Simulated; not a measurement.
**Run report: Gd₃Si₂F, single-point calculation**

- system: Gd₃Si₂F (P6/mmm, 6 atoms in the cell)
- method: DFT PBE, scalar-relativistic, plane waves, PAW, spin-polarised

The structure was made by a generator, so it may or may not be a known phase. Figures and captions count atoms from 1; the log counts them from 0 in places.

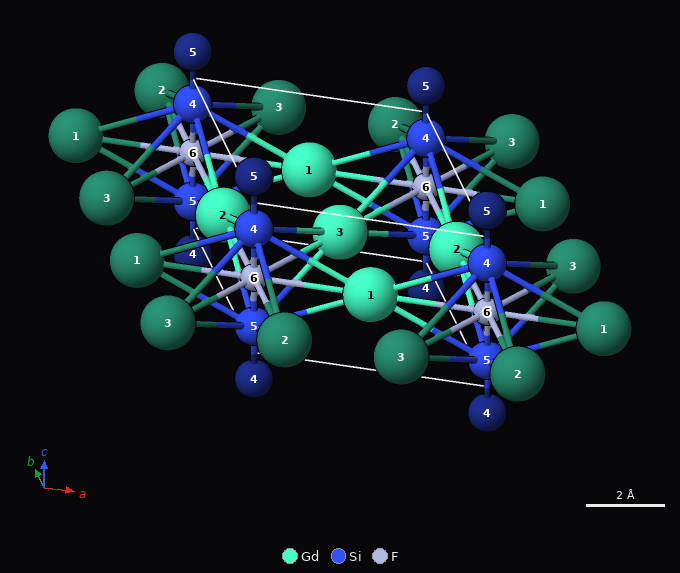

Figure 1. The structure as given in the input (ball-and-stick view of the cell of the calculation, seen at an oblique angle; neighbours outside the cell are drawn fainter; atoms are numbered from 1 in the order of the input).

### Input
```yaml
crystal:
  lattice:
    - [6.20983583, 0.0, 0.0]
    - [-3.10491791, 5.37787558, 0.0]
    - [0.0, 0.0, 4.54377481]
  atoms:
    - { symbol: Gd, position: [0.5, 0.0, 0.5], spin: 7.0 }
    - { symbol: Gd, position: [0.0, 0.5, 0.5], spin: 7.0 }
    - { symbol: Gd, position: [0.5, 0.5, 0.5], spin: 7.0 }
    - { symbol: Si, position: [0.0, 0.0, 0.82510473] }
    - { symbol: Si, position: [0.0, 0.0, 0.17489527] }
    - { symbol: F, position: [0.0, 0.0, 0.5] }
basis:
  ecutwfc: 420
kpoints:
  mp_grid: { grid: [3, 3, 4] }
hamiltonian:
  xc: pbe
scf:
  occupations: { method: gaussian, width: 0.1 }
  lower_state_search: "off"
output:
  forces: true
  stress: true
  eigenvalues: true
  populations: true
magnetization:
  spin_polarized: true
```

Hardware: 1 thread of Intel Xeon (Granite Rapids), 12 GiB of memory available, shared host.

Launch command:
```bash
dft run input.yaml --threads 1 --pin off --max-ram 2560MiB --backend cpu --events-out ev --progress --plain --runs-dir out
```

### Output
```
Gd: projections on atomic orbitals take those of the free atom [Kr 4d10] 4f7 5s2 5p6 5d1 6s2, of charge +0.00 (hamiltonian.pseudopotentials.projection_atoms); the dataset's partial waves leave at most 2.5e-4 of an orbital's norm unspanned inside its sphere
Engine: dft, x86_64-unknown-linux-gnu
Pseudopotentials: kind: paw
Pseudopotential: Gd, paw, valence charge 18, recommended cutoff 420 eV (normal), Gd.paw
Pseudopotential: Si, paw, valence charge 4, recommended cutoff 420 eV (normal), Si.paw
Pseudopotential: F, paw, valence charge 7, recommended cutoff 420 eV (normal), F.paw
Functional definition: PBE
  parameter kappa = 0.804
  parameter beta = 0.06672455060314922
  exchange = pbe_x(kappa = kappa, mu = beta*pi^2/3)
  correlation = pbe_c(beta = beta)
Crystal: 6 atoms, lattice volume = 151.743 Å³
Basis set: ecut = 420 eV, 2985 PW (Γ), exchange–correlation on 90×90×64 points (8 copies of the dense FFT grid, shifted against one another)
Bands: 54, of which v1, the nominal top of the filled ones, is band 35 counted from 1 (34 counted from 0)
Symmetry: 24 space group operations
Space group: P6/mmm (ITA 191), of the structure as read, at distance tolerance 5.3e-5 Å
Magnetic group: BNS 191.233 (UNI 1463), of the structure as read, at distance tolerance 5.3e-5 Å
k-points: 9 of 36
Non-local potential: Gd, projectors of the file, l = 0: 3, l = 1: 2, l = 2: 2, l = 3: 3
Non-local potential: Si, projectors of the file, l = 0: 2, l = 1: 2, l = 2: 2
Non-local potential: F, projectors of the file, l = 0: 2, l = 1: 2, l = 2: 1
PAW form: soft (Blöchl's): semilocal exchange-correlation on the pseudo side does not see the compensation charge
PAW one-centre angular grid: Gd, 590 points (default); XC on 64 Gauss nodes
PAW one-centre angular grid: Si, 110 points (default); XC on 64 Gauss nodes
PAW one-centre angular grid: F, 110 points (default); XC on 64 Gauss nodes
Initial density: superposition of atomic densities (chi_scale 0.1, normalization cell, long waves kept (reshape's long-wave potential 0.18 eV rms))
Starting moments: Σ|m| = 21 μB on 3 of 6 sites
Initial wavefunctions: pseudopotential atomic-orbital guess
Functional: x = pbe(κ = 0.804, μ = 0.2195149727645171), c = pbe(β = 0.06672455060314922)
SCF iter   1: F=—  HF=-30108.422813 eV  |F-HF|=—  |Δ(HF+E_count)|=         —  Δρ=3.57e-1 (↑2.68e-1 ↓3.57e-1)  dr2=8.02e2  dr2_m=1.32e1  M=11.049 μB ∫|m|=11.056 μB  β_m=0.04  ethr=3.10e-3  ⟨swp⟩=6.4  Hψ=4109  notcnv=0  defer=1
Mixer restart at iter 1: flushing history
preconditioner: auto → Kerker (q_TF=auto, 2.392 Å⁻¹)  [metal: Δε(μ)=0.004 eV  Ē_g=10.414 eV  σ=0.100 eV  W_gap=0.02  n_scr=32 (ndim 8)  ℏωp=23.9 eV  f_vac=0.000  D(μ)=44.30/eV (n_scr^D=988)]
spin=Collinear: Kerker preconditioning applied to the charge; magnetization (m = ρ↑ − ρ↓) channel mixes plain (no charge-response kernel on spin).
SCF iter   2: F=—  HF=-30085.367005 eV  |F-HF|=—  |Δ(HF+E_count)|=    2.31e1  Δρ=2.28e-1 (↑2.28e-1 ↓1.62e-1)  dr2=2.97e2  dr2_m=1.58e1  M=18.074 μB ∫|m|=18.154 μB  β_m=0.11  ethr=3.10e-3  ⟨swp⟩=3.6  Hψ=2125  notcnv=0  defer=114
Mixer restart at iter 2: flushing history
SCF iter   3: F=—  HF=-30073.148683 eV  |F-HF|=—  |Δ(HF+E_count)|=    1.22e1  Δρ=2.37e-1 (↑1.69e-1 ↓2.37e-1)  dr2=7.41e1  dr2_m=4.95e1  M=23.549 μB ∫|m|=23.795 μB  β_m=0.26  ethr=3.10e-3  ⟨swp⟩=4.3  Hψ=2742  notcnv=0  defer=80
Mixer restart at iter 3: flushing history
SCF iter   4: F=—  HF=-30068.356739 eV  |F-HF|=—  |Δ(HF+E_count)|=    4.79e0  Δρ=1.72e-1 (↑1.29e-1 ↓1.72e-1)  dr2=5.69e1  dr2_m=2.64e1  M=23.171 μB ∫|m|=23.369 μB  β_m=0.60  ethr=3.10e-3  ⟨swp⟩=3.5  Hψ=2180  notcnv=0  defer=72
Mixer restart at iter 4: flushing history
SCF iter   5: F=—  HF=-30060.746511 eV  |F-HF|=—  |Δ(HF+E_count)|=    7.61e0  Δρ=6.37e-2 (↑6.24e-2 ↓6.37e-2)  dr2=3.78e1  dr2_m=3.25e0  M=22.373 μB ∫|m|=22.485 μB  β_m=1.00  ethr=3.10e-3  ⟨swp⟩=3.4  Hψ=2246  notcnv=0  defer=77
SCF iter   6: F=—  HF=-30057.795342 eV  |F-HF|=—  |Δ(HF+E_count)|=    2.95e0  Δρ=7.25e-2 (↑3.00e-2 ↓7.25e-2)  dr2=1.41e1  dr2_m=1.27e0  M=23.827 μB ∫|m|=23.945 μB  β_m=0.81  ethr=3.10e-3  ⟨swp⟩=5.6  Hψ=2685  notcnv=0  defer=54
Mixer restart at iter 6: flushing history
SCF iter   7: F=—  HF=-30057.067497 eV  |F-HF|=—  |Δ(HF+E_count)|=   7.28e-1  Δρ=2.19e-2 (↑2.19e-2 ↓2.13e-2)  dr2=6.94e0  dr2_m=1.54e-2  M=23.479 μB ∫|m|=23.586 μB  β_m=1.00  ethr=3.10e-3  ⟨swp⟩=3.9  Hψ=2557  notcnv=0  defer=72
SCF iter   8: F=—  HF=-30059.132620 eV  |F-HF|=—  |Δ(HF+E_count)|=    2.07e0  Δρ=2.34e-2 (↑1.70e-2 ↓2.34e-2)  dr2=4.13e0  dr2_m=6.53e-2  M=23.835 μB ∫|m|=23.948 μB  β_m=1.00  ethr=3.10e-3  ⟨swp⟩=3.1  Hψ=1506  notcnv=0  defer=63
SCF iter   9: F=—  HF=-30059.429690 eV  |F-HF|=—  |Δ(HF+E_count)|=   2.97e-1  Δρ=3.19e-2 (↑8.76e-3 ↓3.19e-2)  dr2=1.44e0  dr2_m=2.88e-1  M=23.126 μB ∫|m|=23.165 μB  β_m=0.30  ethr=3.10e-3  ⟨swp⟩=4.3  Hψ=2212  notcnv=0  defer=63
SCF iter  10: F=—  HF=-30060.472969 eV  |F-HF|=—  |Δ(HF+E_count)|=    1.04e0  Δρ=2.44e-2 (↑9.04e-3 ↓2.44e-2)  dr2=1.54e0  dr2_m=1.29e-1  M=23.928 μB ∫|m|=24.019 μB  β_m=1.00  ethr=2.09e-3  ⟨swp⟩=5.6  Hψ=2496  notcnv=0  defer=54
SCF iter  11: F=—  HF=-30060.507425 eV  |F-HF|=—  |Δ(HF+E_count)|=   3.45e-2  Δρ=1.04e-2 (↑9.72e-3 ↓1.04e-2)  dr2=5.86e-1  dr2_m=3.75e-4  M=23.880 μB ∫|m|=23.965 μB  β_m=1.00  ethr=2.09e-3  ⟨swp⟩=3.6  Hψ=1656  notcnv=0  defer=54
SCF iter  12: F=—  HF=-30060.678066 eV  |F-HF|=—  |Δ(HF+E_count)|=   1.71e-1  Δρ=5.64e-3 (↑5.64e-3 ↓2.68e-3)  dr2=7.90e-2  dr2_m=3.99e-3  M=23.784 μB ∫|m|=23.857 μB  β_m=0.30  ethr=8.50e-4  ⟨swp⟩=3.7  Hψ=1966  notcnv=0  defer=53
Mixer restart at iter 12: flushing history
spin-set hold released at iteration 12 (site moments contracting): the magnetisation degrees of freedom join the quasi-Newton model from the next iteration; the mixer history was flushed
SCF iter  13: F=—  HF=-30060.820679 eV  |F-HF|=—  |Δ(HF+E_count)|=   1.43e-1  Δρ=3.45e-3 (↑3.24e-3 ↓3.45e-3)  dr2=3.89e-3  dr2_m=1.36e-2  M=23.724 μB ∫|m|=23.787 μB  β_m=0.54  ethr=1.14e-4  ⟨swp⟩=2.4  Hψ=1740  notcnv=0  defer=53
SCF iter  14: F=—  HF=-30061.053887 eV  |F-HF|=—  |Δ(HF+E_count)|=   2.33e-1  Δρ=1.09e-2 (↑4.43e-3 ↓1.09e-2)  dr2=3.38e-1  dr2_m=1.58e-2  M=23.846 μB ∫|m|=23.925 μB  β_m=0.54  ethr=5.63e-6  ⟨swp⟩=3.4  Hψ=2476  notcnv=0  defer=52
SCF iter  15: F=—  HF=-30060.971758 eV  |F-HF|=—  |Δ(HF+E_count)|=   8.21e-2  Δρ=3.61e-3 (↑4.78e-4 ↓3.61e-3)  dr2=2.33e-2  dr2_m=3.69e-3  M=23.794 μB ∫|m|=23.862 μB  β_m=0.49  ethr=5.63e-6  ⟨swp⟩=3.1  Hψ=2464  notcnv=0  defer=56
SCF iter  16: F=—  HF=-30060.969738 eV  |F-HF|=—  |Δ(HF+E_count)|=   2.02e-3  Δρ=2.22e-3 (↑2.53e-4 ↓2.22e-3)  dr2=8.46e-3  dr2_m=1.51e-3  M=23.783 μB ∫|m|=23.850 μB  β_m=0.74  ethr=5.63e-6  ⟨swp⟩=1.9  Hψ=1304  notcnv=0  defer=56
SCF iter  17: F=—  HF=-30060.968610 eV  |F-HF|=—  |Δ(HF+E_count)|=   1.13e-3  Δρ=3.79e-4 (↑8.64e-5 ↓3.79e-4)  dr2=1.80e-4  dr2_m=5.66e-5  M=23.762 μB ∫|m|=23.826 μB  β_m=0.87  ethr=5.63e-6  ⟨swp⟩=2.5  Hψ=1519  notcnv=0  defer=56
SCF iter  18: F=—  HF=-30060.968674 eV  |F-HF|=—  |Δ(HF+E_count)|=   6.43e-5  Δρ=3.54e-4 (↑5.17e-5 ↓3.54e-4)  dr2=1.83e-4  dr2_m=4.24e-5  M=23.761 μB ∫|m|=23.824 μB  β_m=0.94  ethr=2.61e-7  ⟨swp⟩=2.6  Hψ=1414  notcnv=0  defer=56
SCF iter  19: F=—  HF=-30060.968673 eV  |F-HF|=—  |Δ(HF+E_count)|=   1.64e-6  Δρ=2.67e-5 (↑2.12e-5 ↓2.67e-5)  dr2=3.32e-6  dr2_m=9.97e-8  M=23.763 μB ∫|m|=23.827 μB  β_m=0.93  ethr=2.61e-7  ⟨swp⟩=2.2  Hψ=1289  notcnv=0  defer=56
SCF iter  20: F=—  HF=-30060.969141 eV  |F-HF|=—  |Δ(HF+E_count)|=   4.68e-4  Δρ=3.83e-5 (↑1.21e-5 ↓3.83e-5)  dr2=3.15e-6  dr2_m=4.54e-7  M=23.763 μB ∫|m|=23.827 μB  β_m=0.93  ethr=4.81e-9  ⟨swp⟩=2.3  Hψ=1523  notcnv=0  defer=56
SCF iter  21: F=—  HF=-30060.969141 eV  |F-HF|=—  |Δ(HF+E_count)|=   1.72e-7  Δρ=6.79e-6 (↑5.94e-6 ↓6.79e-6)  dr2=2.82e-7  dr2_m=6.70e-9  M=23.763 μB ∫|m|=23.827 μB  β_m=0.93  ethr=4.57e-9  ⟨swp⟩=2.0  Hψ=1479  notcnv=0  defer=56
SCF iter  22: F=—  HF=-30060.969141 eV  |F-HF|=—  |Δ(HF+E_count)|=   1.00e-7  Δρ=1.80e-5 (↑2.08e-6 ↓1.80e-5)  dr2=5.64e-7  dr2_m=1.05e-7  M=23.763 μB ∫|m|=23.827 μB  β_m=0.93  ethr=1.45e-10  ⟨swp⟩=14.9  Hψ=5381  notcnv=0
SCF iter  23: F=-30060.969141 eV  HF=-30060.969141 eV  |F-HF|=5.96e-9  |Δ(HF+E_count)|=   5.24e-8  Δρ=2.23e-6 (↑6.95e-7 ↓2.23e-6)  dr2=1.21e-8  dr2_m=1.59e-9  M=23.764 μB ∫|m|=23.828 μB  ethr=1.45e-10  ⟨swp⟩=2.8  Hψ=3329  notcnv=0
SCF 1 converged in 23 iterations: F = -30060.969141 eV  dr2 = 1.21e-8
  greatest PAW one-centre occupation: 0.999 electrons in one spin orbital (limit 2), on the Gd atom at site 2 (counted from 0), in its partial waves of l = 0
```

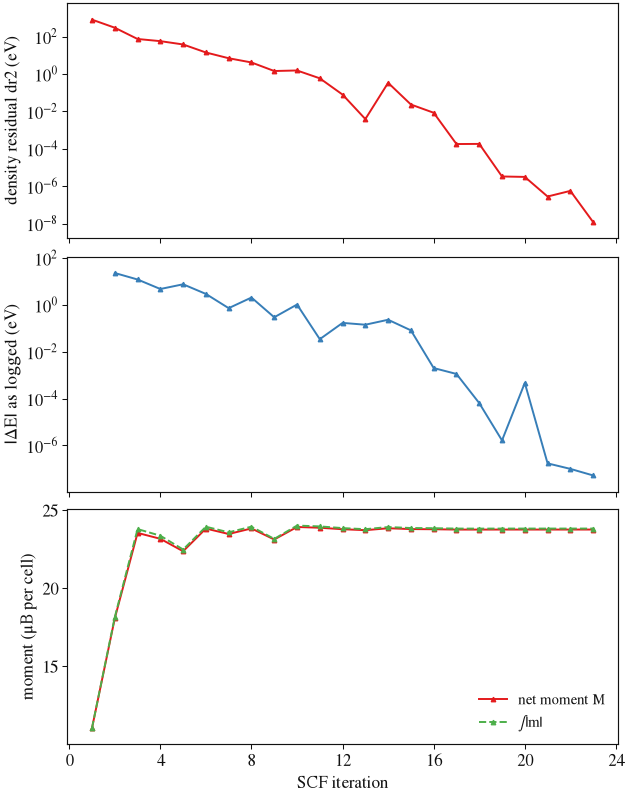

Figure 2. Convergence of the self-consistent field: density residual dr2, size of the energy change and magnetic moment against the SCF iteration. The residual falls unevenly and jumps up by a factor of two or more 2 times on the way down. The net moment goes from 11.0 to 23.8 μB per cell.

```
SCF converged after 23 iterations
Magnetization: 23.7635 μB (46.3818 up, 22.6182 down)
Absolute magnetization: 23.8290 μB (∫|ρ↑−ρ↓|, with the PAW one-centre terms)
Spin contamination: 0.0662 ħ² per cell (⟨S²⟩ above its minimum at these occupations)
Per-site moments (μB) at R_I (Å): [(7.33802805325364, 1.280778639686146), (7.338028053253643, 1.280778639686146), (7.338028053253646, 1.2807786396861462), (0.008113940708534884, 0.6093461066491636), (0.008113940708534849, 0.6093461066491638), (0.040448971158942706, 0.6093461066491636)]
Free energy (F): -30060.969141 eV
Harris-Foulkes:  -30060.969141 eV  (|F-HF|=5.96e-9)
Internal energy: -30060.934648 eV  (E = F + TS)
E sigma→0 (E₀):  -30060.951894 eV
Entropy (-TS):   -0.034494 eV (-5.749 meV/atom)
Fermi energy:    10.302907 eV
--- Per-component energies (eV) ---
  E_band       = -235.138195
  E_kinetic    = 1526.779045
  E_local      = -8537.991207  (includes V_loc(G=0)·N_el)
  E_nonlocal   = 1011.957785
  E_hartree    = 3558.020318
  E_xc         = -896.254562
  E_vxc        = -962.722563  (∫ρ·V_xc dr)
  E_paw        = -20580.463556  (= ΣΔE_a)
  E_vpaw       = -389.192877  (= ΣTr[D̂ρ^β])
  E_aug_tail   = 0.002145  (compensation charges beyond the density's cutoff)
  E_ewald      = -6142.984616
  E_smearing   = -0.034494  (= −TS)
  E_closure    = 0.000000  (closes the sum)
  Σ components = -30060.969141   (vs F -30060.969141, Δ=0.00e0)
--- Forces (eV/Å), atoms counted from 1 ---
  atom   1  Gd    -0.00000000    -0.00000000    -0.00000000
  atom   2  Gd    -0.00000000     0.00000000     0.00000000
  atom   3  Gd    -0.00000000     0.00000000    -0.00000000
  atom   4  Si     0.00000000     0.00000000   -18.79063259
  atom   5  Si     0.00000000     0.00000000    18.79063259
  atom   6  F     -0.00000000    -0.00000000     0.00000000
  max |Σ_I F_I| component: 9.68e-29 eV/Å
--- Stress (GPa, compression-positive) ---
        6.170367       0.000000       0.000000
        0.000000       6.170367       0.000000
        0.000000       0.000000      83.001601
  P = ⅓ Tr σ = 31.7808 GPa (317.808 kbar)
--- Band table (eV; the first three rows and the last of 18) ---
  k-point 0 ↑: bands = ["-35.1001", "-34.9121", "-34.9121", "-22.4515", "-13.4796", "-12.9959", "-12.9959", "-12.6090", "-12.3634", "-12.3634", "-12.0808", "-11.7455", "-11.7455", "-6.7691", "-2.6793", "-2.6793", "-0.1851", "5.4680", "5.4756", "5.4756", "5.4845", "5.4955", "5.4995", "5.4995", "5.5343", "5.5468", "5.5468", "5.5763", "5.6020", "5.6020", "5.6550", "5.6550", "5.6751", "5.6854", "5.6854", "5.7369", "5.7369", "5.7788", "6.6125", "7.5597", "7.5597", "8.2915", "8.4587", "8.4587", "9.4337", "9.4719", "9.4719", "9.6403", "10.1019", "11.2538", "11.2538", "12.6700", "13.4701", "13.4701"]
  k-point 1 ↑: bands = ["-35.0997", "-34.9118", "-34.9118", "-22.4453", "-13.4774", "-12.9938", "-12.9938", "-12.6278", "-12.3766", "-12.3766", "-12.0800", "-11.7449", "-11.7449", "-6.9031", "-2.6670", "-2.6670", "0.2339", "5.4705", "5.4815", "5.4821", "5.4821", "5.4969", "5.4969", "5.5011", "5.5323", "5.5488", "5.5488", "5.5786", "5.5987", "5.5987", "5.6573", "5.6573", "5.6750", "5.6815", "5.6815", "5.7386", "5.7386", "5.7791", "6.4613", "6.8380", "6.8380", "7.7335", "8.6050", "8.6050", "9.0231", "9.5882", "10.6333", "10.6333", "11.2443", "11.8740", "11.8740", "13.5538", "13.5538", "13.6765"]
  k-point 2 ↑: bands = ["-35.0993", "-34.9115", "-34.9115", "-22.4390", "-13.4753", "-12.9917", "-12.9917", "-12.6465", "-12.3897", "-12.3897", "-12.0792", "-11.7442", "-11.7442", "-7.0289", "-2.6546", "-2.6546", "0.7029", "5.4724", "5.4818", "5.4915", "5.4915", "5.4943", "5.4943", "5.5080", "5.5473", "5.5521", "5.5521", "5.5810", "5.5955", "5.5955", "5.6602", "5.6602", "5.6749", "5.6782", "5.6782", "5.7420", "5.7420", "5.7795", "5.9155", "6.3813", "6.3813", "7.7143", "8.5974", "8.7445", "8.7445", "10.1545", "12.0538", "12.2266", "12.2266", "12.2834", "12.2834", "13.3730", "13.3730", "13.5678"]
  k-point 8 ↓: bands = ["-31.7821", "-31.7821", "-31.6705", "-22.3665", "-10.4373", "-10.4373", "-10.3087", "-10.1203", "-10.1203", "-9.9698", "-9.8250", "-9.8250", "-9.4115", "-6.9910", "-2.6164", "-2.6164", "0.8026", "6.8639", "6.8639", "7.8297", "10.1662", "10.1662", "10.2901", "10.2901", "10.4019", "10.4019", "10.6094", "10.7092", "10.7098", "10.7234", "10.7234", "10.7461", "10.7461", "10.7768", "10.7827", "10.7869", "10.7869", "10.8409", "10.8409", "10.9211", "10.9526", "10.9929", "10.9929", "10.9936", "11.1771", "11.1771", "12.0194", "12.0194", "12.1124", "13.4779", "13.4779", "14.0891", "14.0891", "14.5174"]
--- Löwdin populations: 6 sites ---
  site symbol       q [e]    m [muB]
     0     Gd     17.9416     7.8526
     1     Gd     17.9416     7.8526
     2     Gd     17.9416     7.8526
     3     Si      3.7069     0.0464
     4     Si      3.7069     0.0464
     5      F      7.3651     0.0325
  spilling = 0.005743 (of n_electrons = 69.000000)
```

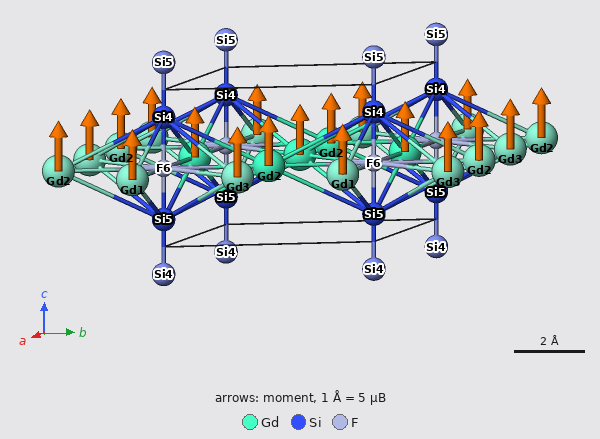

Figure 3. Magnetic moments of the sites as orange arrows (ball-and-stick view of the cell of the calculation, seen slightly off an axis; neighbours outside the cell are drawn fainter; atoms are numbered from 1 in the order of the input); small moments hardly show. The run is collinear, so the axis drawn is arbitrary. Site moments: all 3 Gd atoms (7.34 μB). They are counted near the atoms and needn't add up to the moment of the cell.

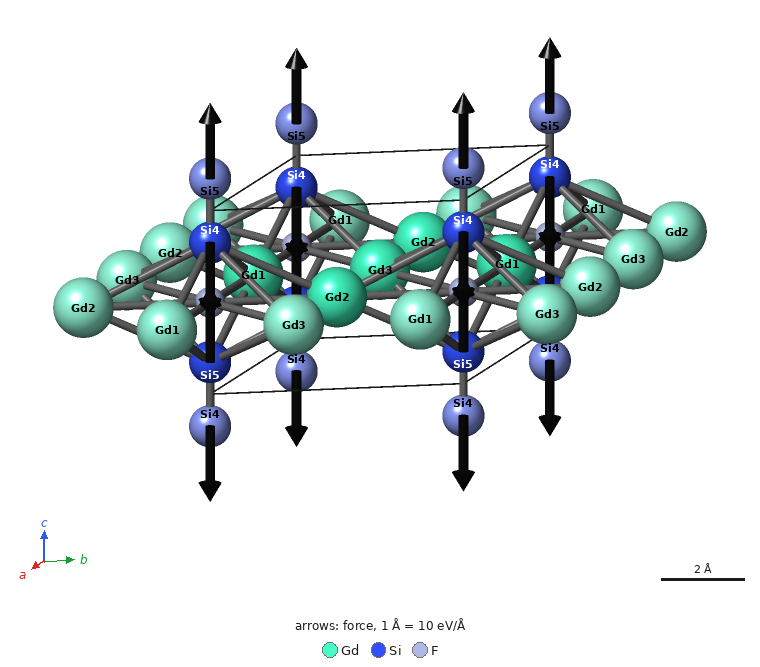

Figure 4. Forces on the atoms as black arrows (ball-and-stick view of the cell of the calculation, seen slightly off an axis; neighbours outside the cell are drawn fainter; atoms are numbered from 1 in the order of the input). The largest act on Si4, Si5 (18.79 eV/Å). The geometry is not a stationary point of this energy.

### Results in brief

- outcome: converged
- space group (tolerance 0.01 Å): P6/mmm (191)
- electrons treated: 69
- free energy: −30060.9691 eV
- Fermi energy: 10.303 eV
- gap on the k-point mesh: none (metallic)
- net moment of the cell: 23.76 μB
- integrated absolute moment: 23.83 μB
- pressure: 31.78 GPa
- largest force (length of the vector): 18.791 eV/Å
- wall time: 12 s
- peak memory: 0.56 GiB
